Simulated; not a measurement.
## The 1T-PtSSe monolayer under a gate

Wanted: Fermi level and gate voltage of the 1T-PtSSe monolayer as it is charged.

Program: an electronic-structure code. Level of theory: plane-wave DFT, PBE-D3(BJ), built-in PAW. Results are calculated unless marked as measured.

## (1) The starting structure

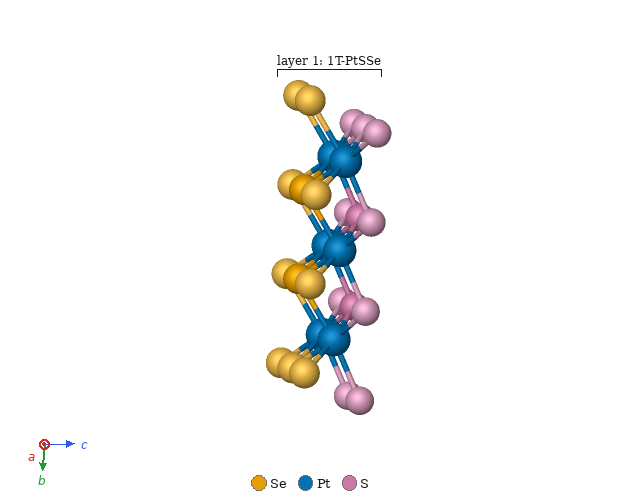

The starting structure, seen from the side, with the c axis across the page (selenium orange, platinum blue, sulfur pink). 1×2×1 cells are drawn. Some periodic images of atoms are drawn too.

The cell holds 3 atoms: 1 Se, 1 Pt and 1 S. Cell: a = 3.660 Å, b = 3.660 Å, c = 35.222 Å, α = 90.0°, β = 90.0°, γ = 120.0°. Vacuum lies along c.

## (2) Relaxing the slab

The starting cell is a guess, so the in-plane lattice and the atoms are relaxed first, with the slab cut off from its images along the normal.

Input file input.yaml:

```yaml
crystal:
  lattice:
    - [3.66, 0.0, 0.0]
    - [-1.83, 3.1696529779, 0.0]
    - [0.0, 0.0, 35.2224076465]
  atoms:
    - { symbol: Se, position: [0.6666666667, 0.3333333333, 0.4698713434] }
    - { symbol: Pt, position: [0.0, 0.0, 0.5047349583] }
    - { symbol: S, position: [0.3333333333, 0.6666666667, 0.5301286566] }
  periodic: [true, true, false]
kpoints:
  mp_grid: { grid: [12, 12, 1] }
hamiltonian:
  xc: pbe
  dispersion: d3bj
scf:
  occupations: { method: fermi_dirac, width: 0.05 }
  convergence: { dr2_threshold: 1.0e-09 }
relax:
  f_tol: 0.004
  max_steps: 90
  cell: {}
output:
  write_potential: true
  write_density: true
  volumetric_format: npy
```

Command:

```console
$ dft run input.yaml --threads 4 --pin off --max-ram 8192MiB --backend cpu --events-out ev --progress --plain --runs-dir out
```

Numbers of over 12 decimals in the logs are rounded to 6 here.

The log of the run:

```text
Warning: relax.cell: scf.convergence.dr2_threshold = 1e-9 eV is looser than the 2.041472275e-10 eV advised for a relaxation that steers and ends on the stress (1e-10 eV for each atom of the cell: 3, times the square of relax.cell.stress_2d_tol = 0.05 N/m over 12.1 Å (the atoms' height at the walk's start and 5 Å past either face), 4.125e-2 GPa, over a crystal's default 0.05). What an SCF threshold leaves in a stress goes as its square root, and in the free energy as the threshold itself, and one threshold admits the most on a small cell: [figures from the program's tests cut] Set scf.convergence.dr2_threshold to 2.041472275e-10 eV or tighter. [rest of the remark cut]
Engine: dft, aarch64-unknown-linux-gnu
Pseudopotentials: kind: paw
Pseudopotential: Se, paw, valence charge 16, recommended cutoff 420 eV (normal), Se.paw
Pseudopotential: Pt, paw, valence charge 18, recommended cutoff 420 eV (normal), Pt.paw
Pseudopotential: S, paw, valence charge 6, recommended cutoff 420 eV (normal), S.paw
Functional definition: PBE
  parameter kappa = 0.804
  parameter beta = 0.066725
  exchange = pbe_x(kappa = kappa, mu = beta*pi^2/3)
  correlation = pbe_c(beta = beta)
Crystal: 3 atoms, lattice volume = 408.613 Å³
Basis set: ecut = 420 eV, 7905 PW (Γ), exchange–correlation on 50×50×480 points (8 copies of the dense FFT grid, shifted against one another)
Bands: 24, of which v1, the nominal top of the filled ones, is band 20 counted from 1 (19 counted from 0)
Symmetry: 6 space group operations
Space group: P3m1 (ITA 156), of the structure as read, at distance tolerance 7.4e-5 Å
k-points: 19 of 144 (time reversal used)
Non-local potential: Se, projectors of the file, l = 0: 2, l = 1: 2, l = 2: 3, l = 3: 1
Non-local potential: Pt, projectors of the file, l = 0: 3, l = 1: 2, l = 2: 2, l = 3: 1
Non-local potential: S, projectors of the file, l = 0: 2, l = 1: 2, l = 2: 2
PAW form: soft (Blöchl's): semilocal exchange-correlation on the pseudo side does not see the compensation charge
PAW one-centre angular grid: Se, 590 points (default); XC on 64 Gauss nodes
PAW one-centre angular grid: Pt, 590 points (default); XC on 64 Gauss nodes
PAW one-centre angular grid: S, 110 points (default); XC on 64 Gauss nodes
Initial density: superposition of atomic densities (neutral atoms: chi_scale 0, normalization atom), corrected by the library's trained network
Initial wavefunctions: pseudopotential atomic-orbital guess
Functional: x = pbe(κ = 0.804, μ = 0.219515), c = pbe(β = 0.066725)
SCF iter   1: F=—  HF=-18895.484884 eV  |F-HF|=—  |Δ(HF+E_count)|=         —  Δρ=1.95e-3  dr2=2.99e-2  ethr=1.77e-3  ⟨swp⟩=14.8  Hψ=3785  notcnv=0
preconditioner: auto → Resta (q_TF=auto, 1.852 Å⁻¹)  ε∞=1.8  [insulator: Δε(μ)=1.067 eV  Ē_g=9.689 eV  σ=0.050 eV  W_gap=1.00  n_scr=20 (ndim 8)  ℏωp=8.6 eV  f_vac=0.830  D(μ)=0.00/eV (n_scr^D=0)  ε∞_Penn≈1.8  vacuum switching on, ρ_ref=6.8e-3 e/Å³]
SCF iter   2: F=—  HF=-18895.482451 eV  |F-HF|=—  |Δ(HF+E_count)|=   2.43e-3  Δρ=1.32e-3  dr2=3.08e-2  ethr=7.46e-5  ⟨swp⟩=4.0  Hψ=1167  notcnv=0
SCF iter   3: F=—  HF=-18895.480631 eV  |F-HF|=—  |Δ(HF+E_count)|=   1.82e-3  Δρ=7.62e-4  dr2=1.35e-2  ethr=7.46e-5  ⟨swp⟩=3.5  Hψ=855  notcnv=0
SCF iter   4: F=—  HF=-18895.479569 eV  |F-HF|=—  |Δ(HF+E_count)|=   1.06e-3  Δρ=4.01e-4  dr2=2.51e-3  ethr=3.37e-5  ⟨swp⟩=2.4  Hψ=595  notcnv=0
SCF iter   5: F=—  HF=-18895.479430 eV  |F-HF|=—  |Δ(HF+E_count)|=   1.39e-4  Δρ=1.28e-4  dr2=8.20e-5  ethr=6.27e-6  ⟨swp⟩=3.0  Hψ=727  notcnv=0
SCF iter   6: F=—  HF=-18895.479463 eV  |F-HF|=—  |Δ(HF+E_count)|=   3.34e-5  Δρ=3.96e-5  dr2=3.82e-6  ethr=2.05e-7  ⟨swp⟩=3.3  Hψ=1003  notcnv=0
SCF iter   7: F=—  HF=-18895.479529 eV  |F-HF|=—  |Δ(HF+E_count)|=   6.59e-5  Δρ=1.16e-5  dr2=6.26e-7  ethr=9.55e-9  ⟨swp⟩=3.1  Hψ=998  notcnv=0
SCF iter   8: F=—  HF=-18895.479530 eV  |F-HF|=—  |Δ(HF+E_count)|=   3.76e-7  Δρ=2.87e-6  dr2=5.54e-8  ethr=1.57e-9  ⟨swp⟩=3.3  Hψ=980  notcnv=0
SCF iter   9: F=—  HF=-18895.479530 eV  |F-HF|=—  |Δ(HF+E_count)|=   2.94e-8  Δρ=8.56e-7  dr2=2.75e-9  ethr=1.39e-10  ⟨swp⟩=3.6  Hψ=951  notcnv=0
SCF iter  10: F=-18895.479530 eV  HF=-18895.479530 eV  |F-HF|=2.12e-9  |Δ(HF+E_count)|=   8.73e-9  Δρ=2.21e-7  dr2=2.21e-10  ethr=2.50e-12  ⟨swp⟩=12.7  Hψ=3701  notcnv=0
SCF 1 converged in 10 iterations: F = -18895.479530 eV  dr2 = 2.21e-10
  greatest PAW one-centre occupation: 1.000 electrons in one spin orbital (limit 2), on the Pt atom at site 1 (counted from 0), in its partial waves of l = 0
relax step   1: F+E_penalty+E_count = -18895.47952964 eV  Δ(F+E_penalty+E_count) = +0.000e0 eV  max|allowed force component| = 3.563e0 eV/Å  Δτ_max = 0.0000 Å  P = +7.916 N/m  Ω = 408.613 Å³  fix = [c, alpha, beta]  reactions: c +0.000 N/m  (10 SCF iters, accepted)
Crystal: 3 atoms, lattice volume = 410.883 Å³
Basis set: ecut = 420 eV, 8013 PW (Γ), exchange–correlation on 50×50×480 points (8 copies of the dense FFT grid, shifted against one another)
Initial density: handed on by an earlier stage of this run
Initial wavefunctions: those handed on with the density
iter 1 solved again at ethr=2.41e-4 eV; its pass at ethr=3.10e-3 eV (dr2=9.65e-2 eV) is discarded
SCF iter   1: F=—  HF=-18896.097173 eV  |F-HF|=—  |Δ(HF+E_count)|=         —  Δρ=6.48e-3  dr2=9.77e-2  ethr=2.41e-4  ⟨swp⟩=2.4  Hψ=3466  notcnv=0
preconditioner: auto → Resta (q_TF=auto, 1.850 Å⁻¹)  ε∞=1.9  [insulator: Δε(μ)=1.368 eV  Ē_g=9.029 eV  σ=0.050 eV  W_gap=1.00  n_scr=20 (ndim 8)  ℏωp=8.6 eV  f_vac=0.821  D(μ)=0.00/eV (n_scr^D=0)  ε∞_Penn≈1.9  vacuum switching on, ρ_ref=5.9e-3 e/Å³]
SCF iter   2: F=—  HF=-18896.094687 eV  |F-HF|=—  |Δ(HF+E_count)|=   2.49e-3  Δρ=3.87e-3  dr2=1.62e-1  ethr=2.41e-4  ⟨swp⟩=3.9  Hψ=974  notcnv=0
SCF iter   3: F=—  HF=-18896.088255 eV  |F-HF|=—  |Δ(HF+E_count)|=   6.43e-3  Δρ=2.84e-3  dr2=9.66e-2  ethr=2.41e-4  ⟨swp⟩=4.4  Hψ=969  notcnv=0
SCF iter   4: F=—  HF=-18896.081227 eV  |F-HF|=—  |Δ(HF+E_count)|=   7.03e-3  Δρ=1.36e-3  dr2=1.25e-2  ethr=2.41e-4  ⟨swp⟩=2.7  Hψ=785  notcnv=0
SCF iter   5: F=—  HF=-18896.080474 eV  |F-HF|=—  |Δ(HF+E_count)|=   7.53e-4  Δρ=5.00e-4  dr2=6.91e-4  ethr=3.13e-5  ⟨swp⟩=2.3  Hψ=689  notcnv=0
SCF iter   6: F=—  HF=-18896.080612 eV  |F-HF|=—  |Δ(HF+E_count)|=   1.38e-4  Δρ=2.34e-4  dr2=3.59e-4  ethr=1.73e-6  ⟨swp⟩=2.8  Hψ=936  notcnv=0
SCF iter   7: F=—  HF=-18896.080556 eV  |F-HF|=—  |Δ(HF+E_count)|=   5.63e-5  Δρ=7.04e-5  dr2=2.56e-5  ethr=8.96e-7  ⟨swp⟩=2.5  Hψ=679  notcnv=0
SCF iter   8: F=—  HF=-18896.080520 eV  |F-HF|=—  |Δ(HF+E_count)|=   3.59e-5  Δρ=2.73e-5  dr2=3.99e-6  ethr=6.40e-8  ⟨swp⟩=3.0  Hψ=1014  notcnv=0
[...]
SCF iter   2: F=—  HF=-18896.107474 eV  |F-HF|=—  |Δ(HF+E_count)|=   8.34e-4  Δρ=1.02e-3  dr2=2.23e-3  ethr=1.57e-5  ⟨swp⟩=2.5  Hψ=662  notcnv=0
SCF iter   3: F=—  HF=-18896.107856 eV  |F-HF|=—  |Δ(HF+E_count)|=   3.82e-4  Δρ=6.58e-4  dr2=6.27e-3  ethr=5.58e-6  ⟨swp⟩=3.1  Hψ=868  notcnv=0  recentre
SCF iter   4: F=—  HF=-18896.107475 eV  |F-HF|=—  |Δ(HF+E_count)|=   3.81e-4  Δρ=3.00e-4  dr2=1.90e-3  ethr=5.58e-6  ⟨swp⟩=2.6  Hψ=650  notcnv=0
SCF iter   5: F=—  HF=-18896.107310 eV  |F-HF|=—  |Δ(HF+E_count)|=   1.65e-4  Δρ=9.25e-5  dr2=2.01e-5  ethr=4.76e-6  ⟨swp⟩=1.8  Hψ=539  notcnv=0
SCF iter   6: F=—  HF=-18896.107376 eV  |F-HF|=—  |Δ(HF+E_count)|=   6.61e-5  Δρ=3.80e-5  dr2=1.18e-5  ethr=5.03e-8  ⟨swp⟩=3.4  Hψ=999  notcnv=0
SCF iter   7: F=—  HF=-18896.107371 eV  |F-HF|=—  |Δ(HF+E_count)|=   5.28e-6  Δρ=7.66e-6  dr2=2.55e-7  ethr=2.94e-8  ⟨swp⟩=3.1  Hψ=771  notcnv=0
SCF iter   8: F=—  HF=-18896.107434 eV  |F-HF|=—  |Δ(HF+E_count)|=   6.27e-5  Δρ=3.28e-6  dr2=5.89e-8  ethr=6.36e-10  ⟨swp⟩=3.2  Hψ=941  notcnv=0
SCF iter   9: F=—  HF=-18896.107434 eV  |F-HF|=—  |Δ(HF+E_count)|=   1.38e-8  Δρ=6.40e-7  dr2=3.94e-9  ethr=1.47e-10  ⟨swp⟩=2.9  Hψ=888  notcnv=0
SCF iter  10: F=-18896.107434 eV  HF=-18896.107434 eV  |F-HF|=7.64e-10  |Δ(HF+E_count)|=  8.00e-10  Δρ=1.88e-7  dr2=2.05e-10  ethr=2.50e-12  ⟨swp⟩=11.8  Hψ=3567  notcnv=0
SCF 3 converged in 10 iterations: F = -18896.107434 eV  dr2 = 2.05e-10
relax step   3: F+E_penalty+E_count = -18896.10743376 eV  Δ(F+E_penalty+E_count) = -2.685e-2 eV  max|allowed force component| = 6.083e-2 eV/Å  Δτ_max = 0.0602 Å  P = -0.394 N/m  Ω = 402.404 Å³  energy of the carried Pulay correction = +2.112e-4 eV  fix = [c, alpha, beta]  reactions: c -0.000 N/m  (10 SCF iters, accepted)
[...]
relax step   4: F+E_penalty+E_count = -18896.10813755 eV  Δ(F+E_penalty+E_count) = -7.038e-4 eV  max|allowed force component| = 1.831e-2 eV/Å  Δτ_max = 0.0029 Å  P = -0.123 N/m  Ω = 400.778 Å³  energy of the carried Pulay correction = +2.671e-4 eV  fix = [c, alpha, beta]  reactions: c -0.000 N/m  (8 SCF iters, accepted)
[...]
relax step   5: F+E_penalty+E_count = -18896.10821962 eV  Δ(F+E_penalty+E_count) = -8.207e-5 eV  max|allowed force component| = 2.824e-3 eV/Å  Δτ_max = 0.0000 Å  P = -0.001 N/m  Ω = 400.216 Å³  energy of the carried Pulay correction = +2.864e-4 eV  fix = [c, alpha, beta]  reactions: c -0.000 N/m  (8 SCF iters, accepted)
Initial wavefunctions: pseudopotential atomic-orbital guess (no wavefunctions were taken with the density)
iter 1 solved again at ethr=6.47e-7 eV; its pass at ethr=3.10e-3 eV (dr2=2.59e-4 eV) is discarded
SCF iter   1: F=—  HF=-18896.107850 eV  |F-HF|=—  |Δ(HF+E_count)|=         —  Δρ=1.44e-5  dr2=1.41e-7  ethr=6.47e-7  ⟨swp⟩=5.2  Hψ=5184  notcnv=0
eigensolver tolerance schedule: the retry pair's looser diagonalisation over-reported the residual by 1837.90 of it (diagonalisation noise at 0.62 of the residual, at the tolerance the schedule requests for it); recorded, not acted on — ethr = c·dr2/N_el stays at c = 1.0e-1
preconditioner: auto → Resta (q_TF=auto, 1.859 Å⁻¹)  ε∞=1.9  [insulator: Δε(μ)=1.552 eV  Ē_g=8.991 eV  σ=0.050 eV  W_gap=1.00  n_scr=20 (ndim 8)  ℏωp=8.7 eV  f_vac=0.819  D(μ)=0.00/eV (n_scr^D=0)  ε∞_Penn≈1.9  vacuum switching on, ρ_ref=5.9e-3 e/Å³]
SCF iter   2: F=—  HF=-18896.107981 eV  |F-HF|=—  |Δ(HF+E_count)|=   1.31e-4  Δρ=7.49e-6  dr2=3.67e-8  ethr=3.52e-10  ⟨swp⟩=5.0  Hψ=1587  notcnv=0
SCF iter   3: F=—  HF=-18896.107981 eV  |F-HF|=—  |Δ(HF+E_count)|=   2.43e-8  Δρ=1.97e-6  dr2=5.60e-8  ethr=9.18e-11  ⟨swp⟩=2.8  Hψ=913  notcnv=0
SCF iter   4: F=—  HF=-18896.107981 eV  |F-HF|=—  |Δ(HF+E_count)|=  9.64e-10  Δρ=1.26e-6  dr2=4.95e-8  ethr=9.18e-11  ⟨swp⟩=2.8  Hψ=735  notcnv=0
SCF iter   5: F=—  HF=-18896.107981 eV  |F-HF|=—  |Δ(HF+E_count)|=   3.07e-9  Δρ=6.59e-7  dr2=6.87e-9  ethr=9.18e-11  ⟨swp⟩=1.6  Hψ=549  notcnv=0
SCF iter   6: F=-18896.107981 eV  HF=-18896.107981 eV  |F-HF|=3.78e-10  |Δ(HF+E_count)|=  4.22e-10  Δρ=2.53e-7  dr2=3.25e-10  ethr=2.50e-12  ⟨swp⟩=13.8  Hψ=3954  notcnv=0
SCF 6 converged in 6 iterations: F = -18896.107981 eV  dr2 = 3.25e-10
relax step   6: F+E_penalty+E_count = -18896.10798100 eV  Δ(F+E_penalty+E_count) = +2.386e-4 eV  max|allowed force component| = 2.794e-3 eV/Å  Δτ_max = 0.0000 Å  P = -0.004 N/m  Ω = 400.216 Å³  fix = [c, alpha, beta]  reactions: c -0.000 N/m  stress off target by 3.97e-3 N/m on what of the cell is left free  SCF on the basis re-selected at this cell (its energy is not comparable with the rows above)  (6 SCF iters)
basis re-selected at this cell: Δ(F+E_penalty+E_count) = +2.386e-4 eV, ΔP = -0.003 N/m vs the last step (what re-selecting the basis moved, of the pressure what is left beyond the Pulay correction that the steps carried, after the strain that the cell walked since its last selection, with what the two solves' SCF thresholds leave and, on support functions, any second-order correction that the steps lacked; it is no m [...]
WARN: The output density's exchange-correlation potential varies sharply where the density is thin. Do not read a vacuum level from v_tot or v_xc, or from such a field of the output density. On a cell that repeats whose density bears no net charge and no dipole along the vacuum's axis use v_es (v_loc + v_h of the components); under efield.dipole_correction with no amplitude use v_es + v_field, which holds any externa [...]
SCF converged after 6 iterations
Free energy (F): -18896.107981 eV
Harris-Foulkes:  -18896.107981 eV  (|F-HF|=3.78e-10)
Internal energy: -18896.107981 eV  (E = F + TS)
E sigma→0 (E₀):  -18896.107981 eV
Entropy (-TS):   -0.000000 eV (-0.000 meV/atom)
Fermi energy:    -5.167530 eV
--- Per-component energies (eV) ---
  E_band       = -1330.008090
  E_kinetic    = 861.360765
  E_local      = -101683.950125  (includes V_loc(G=0)·N_el)
  E_nonlocal   = -367.983482
  E_hartree    = 50211.756917
  E_xc         = -462.671895
  E_vxc        = -487.865354  (∫ρ·V_xc dr)
  E_paw        = -11965.659100  (= ΣΔE_a)
  E_vpaw       = -75.084795  (= ΣTr[D̂ρ^β])
  E_aug_tail   = -0.000391  (compensation charges beyond the density's cutoff)
  E_ewald      = 44511.901902
  E_disp       = -0.862572  (pairwise vdW)
  E_smearing   = -0.000000  (= −TS)
  E_closure    = 0.000000  (closes the sum)
  Σ components = -18896.107981   (vs F -18896.107981, Δ=0.00e0)
--- Forces (eV/Å), atoms counted from 1 ---
  atom   1  Se     0.00000000     0.00000000    -0.00128800
  atom   2  Pt    -0.00000000    -0.00000000     0.00279371
  atom   3  S     -0.00000000    -0.00000000    -0.00150554
  max |Σ_I F_I| component: 1.70e-7 eV/Å
--- 2D stress c σ (N/m, compression-positive) ---
       -0.003966      -0.000000      -0.000000
       -0.000000      -0.003966      -0.000000
       -0.000000      -0.000000      -0.000000
  P = ½ c Tr σ = -0.0040 N/m
--- Band table (eV; the first three rows and the last of 19) ---
  k-point 0: bands = [... 16 lower, -7.1983, -6.5768, -6.0826, -6.0826, -2.8811, -2.8811, -1.2028, -0.3590]
  k-point 1: bands = [... 16 lower, -7.4075, -6.5697, -6.0610, -6.0114, -3.3516, -2.9983, -1.0033, -0.1930]
  k-point 2: bands = [... 16 lower, -7.8625, -6.4193, -6.0892, -5.9833, -4.1508, -3.2149, -0.5559, 0.1989]
  k-point 18: bands = [... 16 lower, -8.6358, -8.1490, -6.9693, -6.7056, -4.2887, -3.7910, 0.3960, 2.4205]
  the weakly bound empty levels are not read free of the cell's end (no_gap_told)
--- Relaxed structure (5 steps of the walk, 5 accepted, 1 SCFs on fresh bases) ---
  F+E_penalty+E_count = -18896.10798100 eV   max|allowed force component| = 2.794e-3 eV/Å   (the final SCF, on the basis selected at the relaxed cell)
  cell:  # Å, volume = 400.2163 Å³
    - [3.622201, 0, 0]
    - [-1.811100, 3.136918, 0]
    - [0, 0, 35.2224076465]
  atoms:
    - { symbol: Se, position: [0.666667, 0.333333, 0.464428] }
    - { symbol: Pt, position: [-2.7041223630296896e-18, -7.726063894370511e-19, 0.502856] }
    - { symbol: S, position: [0.333333, 0.666667, 0.537451] }
```

Wall time 32 s (4 threads of Arm Neoverse V1, shared host); peak memory 0.75 GiB.

Step by step:

```
step  energy less that of the first step (eV)  largest force component (eV/Å)  volume (Å³)
   1                                   0.0000                          3.5628       408.61
   2                                  -0.6011                          0.5601       410.88
   3                                  -0.6279                          0.0608       402.40
   4                                  -0.6286                          0.0183       400.78
   5                                  -0.6287                          0.0028       400.22
  6*                                  -0.6285                          0.0028       400.22
```

Relaxation steps marked * repeat the geometry before them on a plane-wave basis chosen anew for their cell, so energy and pressure can jump there.

Forces are held to the 6 operations that the run works with; a distortion that breaks them can't arise in this run.

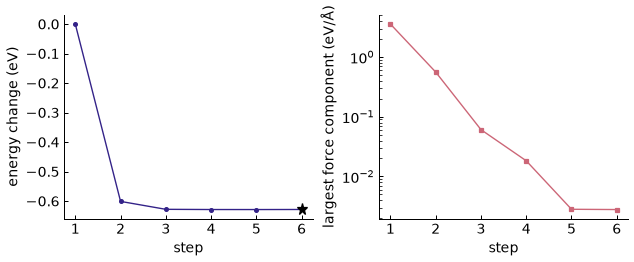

Energy and largest force along the relaxation. Stars mark steps on a basis chosen anew.

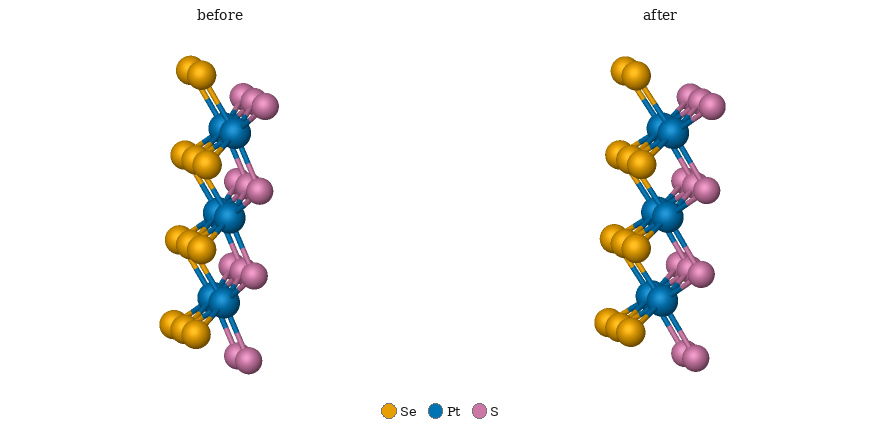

The structure before and after the relaxation, drawn at the same scale.

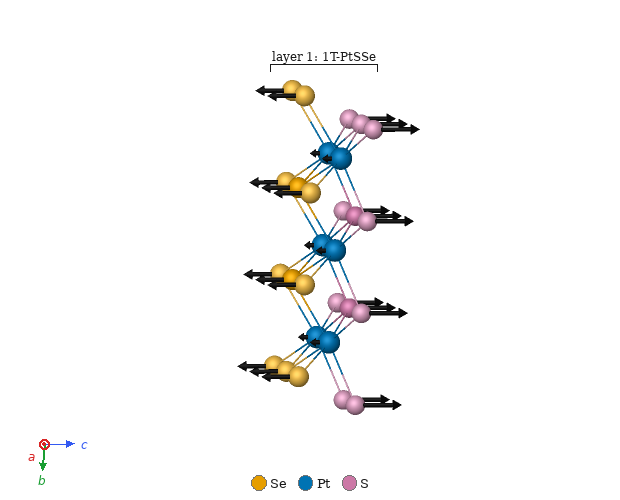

Displacements in the relaxation, exaggerated, measured against the changing cell; the longest in the cell stands for 0.26 Å. 1×2×1 cells are drawn. Some periodic images of atoms are drawn too.

```csv
cell as run,before,after,change
a (Å),3.660,3.622,-1.0 %
b (Å),3.660,3.622,-1.0 %
```

The atoms that moved most (Å, along periodic axes as changes of fractional coordinates times the final cell, across vacuum about the mean position):

```csv
atom,dx,dy,dz,length
S3,0.000,0.000,0.258,0.258
Se1,0.000,0.000,-0.192,0.192
Pt2,0.000,0.000,-0.066,0.066
```

The relaxed structure:

```xyz
3
Lattice="3.6222 0.0000 0.0000 -1.8111 3.1369 0.0000 0.0000 0.0000 35.2224" Properties=species:S:1:pos:R:3
Se    1.8111    1.0456   16.3583
Pt    0.0000    0.0000   17.7118
S     0.0000    2.0913   18.9303
```

The lattice constant a goes from 3.660 to 3.622 Å.

[end of part 1 of 3]

[Logs are printed without paths, hosts, clocks, repeated set-up lines and the standing remarks that a program may print on its own settings, such as how far it seeks lower states.]

[Hosts, paths, dates, database ids (printed as entryN), source tags and the programs' standing remarks are cut or masked in the printed files.]

[Maps of the electrostatic potential energy from the program leave out the sawtooth potential of an applied field or a dipole correction, so their vacuum need not be flat; planar profiles and work functions include it.]
